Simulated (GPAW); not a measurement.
# Screening of a field by alpha-In2Te3 ferroelectric layer monolayer, part 2 of 2

Aim: the dipole that a field along the normal induces in alpha-In2Te3 ferroelectric layer monolayer.

GPAW 26.7.0; GPAW, PAW setups; layer in a repeated cell with vacuum, relaxation of atoms and in-plane cell (the session's first sound run).

So far, upper work function (eV): step 3 (the slab's potential) 5.16.

## (7) In a field

Level of this step: GPAW, PAW setups; slab in vacuum (GPAW).

run.py

```python
import json
import numpy as np
from ase import Atoms
from gpaw import GPAW, PW
from gpaw.external import ConstantElectricField

slab = Atoms(
    ['Te', 'In', 'Te', 'In', 'Te'],
    positions=[
        [0.00000, -0.00000, 7.00000],
        [-0.00000, 2.53417, 8.36187],
        [-0.00000, 2.53417, 11.11619],
        [2.19466, 1.26708, 12.91231],
        [-0.00000, -0.00000, 14.37796]],
    cell=[[4.38931, 0.0, 0.0], [-2.19466, 3.80125, 0.0], [0.0, 0.0, 21.378]],
    pbc=[True, True, False])

slab.calc = GPAW(mode=PW(400), xc='PBE', kpts={'size': (9, 9, 1), 'gamma': True},
                 occupations={'name': 'fermi-dirac', 'width': 0.05}, nbands='160%',
                 convergence={'density': 1e-05}, maxiter=200,
                 poissonsolver={'dipolelayer': 'xy'},
                 external=ConstantElectricField(0.05, [0, 0, 1]),
                 symmetry={'tolerance': 1e-3}, txt='slab.txt')
result = {}
energy = slab.get_potential_energy()
fermi = slab.calc.get_fermi_level()
v = slab.calc.get_electrostatic_potential().mean((0, 1)) - fermi
n = slab.calc.get_pseudo_density().mean((0, 1))
L = slab.cell[2, 2]
z = np.arange(len(v)) * L / len(v)
low, high = slab.positions[:, 2].min(), slab.positions[:, 2].max()
below, above = np.interp([low - 4.8, high + 4.8], z, v)
slopes = [np.interp(x, z, np.gradient(v, z)) for x in (low - 4.8, high + 4.8)]
eps = np.array([[slab.calc.get_eigenvalues(k, s) for k in range(len(slab.calc.get_ibz_k_points()))]
                for s in range(slab.calc.get_number_of_spins())]) - fermi
top, bottom = eps[eps < 0].max(), eps[eps > 0].min()
dipole = slab.get_dipole_moment()[2]
print(f'energy {energy:.4f} eV, Fermi level {fermi:.4f} eV, dipole {dipole:.5f} e A')
print(f'potential 4.8 A off the faces, from the Fermi level: lower {below:.4f} eV, upper {above:.4f} eV')
print(f'slope of the potential there: lower {slopes[0]:.5f}, upper {slopes[1]:.5f} eV/A')
print(f'nearest levels on the mesh: {top:.4f} and {bottom:.4f} eV')
print('magnetic moment', round(slab.get_magnetic_moment(), 3))
result.update(energy=energy, fermi=fermi, dipole=dipole, below=below, above=above, slopes=slopes, edges=[top, bottom],
              z=z.tolist(), v=v.tolist(), n=n.tolist(), positions=slab.positions.tolist(),
              forces=slab.get_forces(apply_constraint=False).tolist(), moments=slab.get_magnetic_moments().tolist())
json.dump(result, open('result.json', 'w'))
```

Command:

```bash
OMP_NUM_THREADS=1 OPENBLAS_NUM_THREADS=1 python run.py
```

Output:

```text
energy -16.2209 eV, Fermi level -0.1031 eV, dipole -0.03413 e A
potential 4.8 A off the faces, from the Fermi level: lower 4.5480 eV, upper 4.9180 eV
slope of the potential there: lower -0.00016, upper 0.00015 eV/A
nearest levels on the mesh: -0.3776 and 0.2531 eV
magnetic moment 0.0
```

The job ended after 2.8 min (1 thread of Intel Xeon Platinum 8488C (Sapphire Rapids), shared host; peak memory 0.43 GiB).

The electrostatic potential energy of an electron (without an applied field's), less the Fermi level, planar mean oscillates, so the rows of the table below give means over windows of 2 Å about each position, cut where the curve ends. Its maxima inside the range that stand out by 2 % of the span (Å: eV): 7.7: -6.63, 9.7: 2.66, 12.1: -1.77, 13.6: -4.85. Its minima: 7.1: -13.1, 8.3: -10.8, 11.1: -11.7, 12.9: -10.2, 14.3: -12.3.

Table of electrostatic potential energy of an electron (without an applied field's), less the Fermi level, planar mean by z; means over each step:

```
z (Å)  electrostatic potential energy of an electron (without an applied field's), less the Fermi level, planar mean (eV)
    0                                                                                                                4.58
    2                                                                                                                4.55
    4                                                                                                                4.52
    6                                                                                                              -0.871
    8                                                                                                               -8.54
   10                                                                                                              -0.821
   12                                                                                                               -6.43
   14                                                                                                               -7.89
   16                                                                                                                3.56
   18                                                                                                                4.91
   20                                                                                                                4.92
```

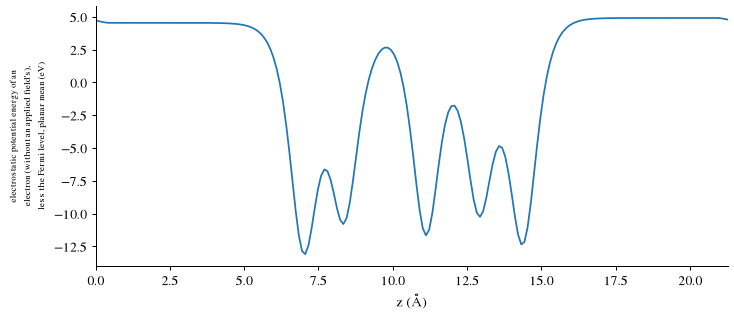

Electrostatic potential energy of an electron (without an applied field's), less the Fermi level, planar mean, plotted against z.

## (8) Field on

run.py, as its differences from that of step 7:

```diff
@@ -21,3 +21,3 @@
                  poissonsolver={'dipolelayer': 'xy'},
-                 external=ConstantElectricField(0.05, [0, 0, 1]),
+                 external=ConstantElectricField(0.1, [0, 0, 1]),
                  symmetry={'tolerance': 1e-3}, txt='slab.txt')
```

Output:

```text
energy -16.2203 eV, Fermi level -0.1037 eV, dipole 0.01009 e A
potential 4.8 A off the faces, from the Fermi level: lower 4.7883 eV, upper 4.6788 eV
slope of the potential there: lower -0.00019, upper 0.00013 eV/A
nearest levels on the mesh: -0.3720 and 0.2467 eV
magnetic moment 0.0
```

Run time: 2.4 min. Hardware: 1 thread; peak memory 0.44 GiB.

The dipole is now 0.0101 e Å, against -0.079 in the run without a field.

## (9) Field on

run.py, as its differences from that of step 8:

```diff
@@ -21,3 +21,3 @@
                  poissonsolver={'dipolelayer': 'xy'},
-                 external=ConstantElectricField(0.1, [0, 0, 1]),
+                 external=ConstantElectricField(0.2, [0, 0, 1]),
                  symmetry={'tolerance': 1e-3}, txt='slab.txt')
```

Output:

```text
energy -16.2257 eV, Fermi level -0.1060 eV, dipole 0.09859 e A
potential 4.8 A off the faces, from the Fermi level: lower 5.2713 eV, upper 4.2019 eV
slope of the potential there: lower -0.00026, upper 0.00010 eV/A
nearest levels on the mesh: -0.3603 and 0.2339 eV
magnetic moment 0.0
```

Elapsed: 2.9 min, on 1 thread; peak memory 0.44 GiB.

The dipole is now 0.0986 e Å, against -0.079 in the run without a field.

## (10) Field on

run.py, as its differences from that of step 9:

```diff
@@ -21,3 +21,3 @@
                  poissonsolver={'dipolelayer': 'xy'},
-                 external=ConstantElectricField(0.2, [0, 0, 1]),
+                 external=ConstantElectricField(0.3, [0, 0, 1]),
                  symmetry={'tolerance': 1e-3}, txt='slab.txt')
```

Output:

```text
energy -16.2400 eV, Fermi level -0.1097 eV, dipole 0.18720 e A
potential 4.8 A off the faces, from the Fermi level: lower 5.7570 eV, upper 3.7268 eV
slope of the potential there: lower -0.00034, upper 0.00008 eV/A
nearest levels on the mesh: -0.3483 and 0.2212 eV
magnetic moment 0.0
```

It took 3 min on 1 thread; peak memory 0.44 GiB.

The dipole is now 0.187 e Å, against -0.079 in the run without a field.

## (11) The series

The members are put on one axis.

This step: induced dipole against applied field (GPAW 26.7.0).

The dipole along the normal by field:

```csv
field (V/Å),dipole along the normal (e·Å)
-0.200,-0.255
-0.100,-0.167
-0.050,-0.123
0.000,-0.0792
0.050,-0.0341
0.100,0.0101
0.200,0.0986
0.300,0.187
```

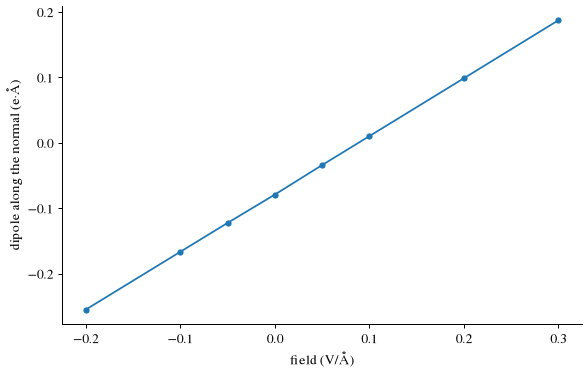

Dipole along the normal, plotted against field.

## (12) A changed run

One more run, with changed settings.

This step: GPAW, PAW setups; slab in vacuum (GPAW 26.7.0).

run.py, as its differences from that of step 10:

```diff
@@ -4,3 +4,2 @@
 from gpaw import GPAW, PW
-from gpaw.external import ConstantElectricField
 
@@ -18,6 +17,5 @@
 slab.calc = GPAW(mode=PW(400), xc='PBE', kpts={'size': (9, 9, 1), 'gamma': True},
-                 occupations={'name': 'fermi-dirac', 'width': 0.05}, nbands='160%',
-                 convergence={'density': 1e-05}, maxiter=200,
+                 occupations={'name': 'fermi-dirac', 'width': 1.0}, nbands='160%',
+                 convergence={'density': 1e-05}, maxiter=100,
                  poissonsolver={'dipolelayer': 'xy'},
-                 external=ConstantElectricField(0.3, [0, 0, 1]),
                  symmetry={'tolerance': 1e-3}, txt='slab.txt')
```

Output:

```text
energy -15.5004 eV, Fermi level -0.1124 eV, dipole -0.01180 e A
potential 4.8 A off the faces, from the Fermi level: lower 4.9160 eV, upper 5.0377 eV
slope of the potential there: lower -0.04534, upper 0.04105 eV/A
nearest levels on the mesh: -0.8827 and 0.1348 eV
magnetic moment 0.0
```

It took 97 s on 1 thread; peak memory 0.26 GiB.

The run finished. A setting was moved off its sound value on purpose, so it serves as a test and not as the result.

The fault put into the input: a smearing of electronvolts (width = 1.0).

The two runs compared:

```csv
quantity,this run,sound run,difference
dipole along the normal (e·Å),-0.011803,-0.079231,0.0674
```

The two runs differ clearly in the dipole along the normal: -0.0118 e·Å against -0.0792 e·Å.

## (13) Summary of results

```json
{"work function, upper and lower face (Fermi level placed in the gap by the smearing)": "5.158 and 4.308 eV", "ionisation energy from the upper face (highest filled level on the mesh)": "5.54 eV", "electron affinity from the upper face (lowest empty Kohn-Sham level on the mesh)": "4.90 eV", "dipole along the normal": "-0.0792 e Å", "induced dipole per field": "0.884 e Å per V/Å", "out-of-plane polarisability per area, α/(ε0 A)": "9.59 Å"}
```

The field induces 0.884 e Å per V/Å, a polarisable thickness α/(ε0 A) of 9.59 Å beside 7.38 Å between the outermost nuclei. A perfect conductor would give the distance between its two image planes; a dielectric of thickness t gives t(1 - 1/ε). The two faces differ by 0.85 eV, the step that the slab's dipole makes (e p/(ε0 A) gives 0.86 eV), so the dipole layer is needed. The levels nearest the Fermi level on the mesh lie 0.642 eV apart, so the slab is gapped there: the smearing puts the Fermi level inside the gap, and from either face the ionisation energy is the work function plus 0.38 eV. Both are Kohn-Sham levels on the mesh, and semilocal gaps are too small, so the affinity tends to come out too large and the ionisation energy too small. The induced dipole is linear in the field over this range. With elements this heavy, spin-orbit coupling can move band edges by tenths of an eV. The relaxation of atoms and cell ran in a fully periodic cell without the dipole layer, so the atoms of this polar layer felt a small spurious field. The layer's cell and atoms come from the relaxation; spin-orbit coupling and temperature are left out.

[Logs are printed without paths, hosts, clocks, repeated set-up lines and the standing remarks that a program may print on its own settings, such as how far it seeks lower states.]

[Hosts, paths, dates, database ids (printed as entryN), source tags and the programs' standing remarks are cut or masked in the printed files.]
